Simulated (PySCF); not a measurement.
**C$_{7}$H$_{9}$FO (SMILES C=C[C@H]1CCC(F)=CO1): density, localisation and related maps**

```yaml
atoms:
  - { symbol: C, position_ang: [2.6978, -0.3880, 0.5078] }
  - { symbol: C, position_ang: [1.4106, -0.0576, 0.5982] }
  - { symbol: C, position_ang: [0.6208, 0.5765, -0.5110] }
  - { symbol: C, position_ang: [-0.3321, -0.4016, -1.2013] }
  - { symbol: C, position_ang: [-1.3916, -0.9114, -0.2294] }
  - { symbol: C, position_ang: [-1.8772, 0.2412, 0.5712] }
  - { symbol: F, position_ang: [-3.0155, 0.0529, 1.2551] }
  - { symbol: C, position_ang: [-1.2573, 1.4261, 0.6230] }
  - { symbol: O, position_ang: [-0.0915, 1.7034, -0.0067] }
  - { symbol: H, position_ang: [3.2770, -0.1915, -0.4009] }
  - { symbol: H, position_ang: [3.2255, -0.8666, 1.3366] }
  - { symbol: H, position_ang: [0.8566, -0.2546, 1.5234] }
  - { symbol: H, position_ang: [1.3151, 0.9905, -1.2573] }
  - { symbol: H, position_ang: [0.2490, -1.2291, -1.6328] }
  - { symbol: H, position_ang: [-0.8195, 0.1323, -2.0329] }
  - { symbol: H, position_ang: [-0.9921, -1.7054, 0.4272] }
  - { symbol: H, position_ang: [-2.2397, -1.3591, -0.7733] }
  - { symbol: H, position_ang: [-1.6622, 2.2693, 1.1860] }
```

Geometry: PBE0-D3(BJ)/def2-SVP.

The calculation used PySCF 2.14.0, PBE0/pcSseg-1, SCF density, gas phase, non-relativistic.

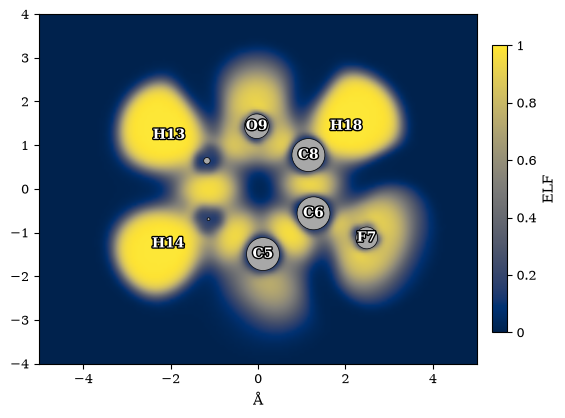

Figure 1. Electron localisation function on the plane of atoms F7, C6 and C8. Grey discs cover the atomic cores.

Question: What does the map show?

Answer: Atoms in the plane: C, F, O and H. C–C (1.34 Å): the ELF peaks at about 0.95 between the atoms: a short, multiple covalent bond. C–F (1.34 Å): the ELF peaks at about 0.85 between the atoms, as expected for a polar covalent bond. C–O (1.35 Å): the ELF peaks at about 0.90 between the atoms, as expected for a polar covalent bond. C–H (1.09 Å): the ELF climbs to about 1 towards the hydrogen, as it does in any bond to H (a covalent bond by its length). C–C (1.49 Å): the ELF peaks at about 0.95 between the atoms, as expected for a covalent bond. The ELF also peaks beside F7 and O9, away from the bonds: lone-pair regions.

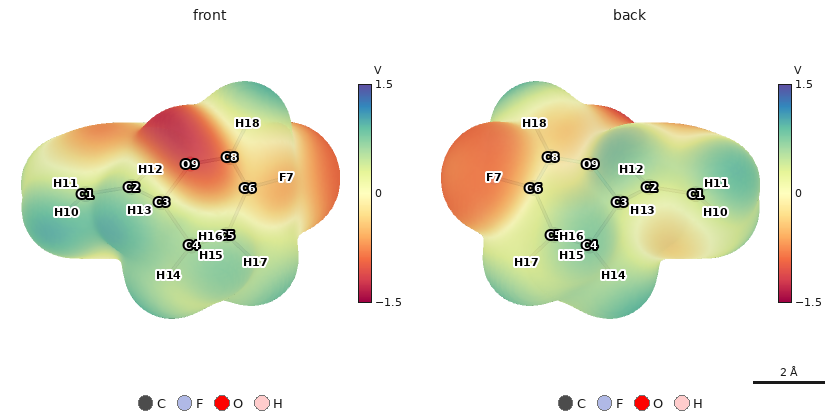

Figure 2. The molecular electrostatic potential painted on the density surface at 0.002 e/bohr³, seen from the front and from behind; the colour scale runs from red (negative) to blue (positive).

Question: Where is the surface potential most negative and most positive?

Answer: The most negative region (about −1.3 V) lies over O9, the most positive (about +1.0 V) over H10, H11 and H13. O9 is a likely acceptor of a hydrogen bond.

Question: What dipole moment does the calculation give?

Answer: Its dipole moment is 2.24 D.

The PBE0/pcSseg-1 NMR shielding run behind this (18 atoms in its input) needed 66 s (wall time) on one thread (processor not recorded).
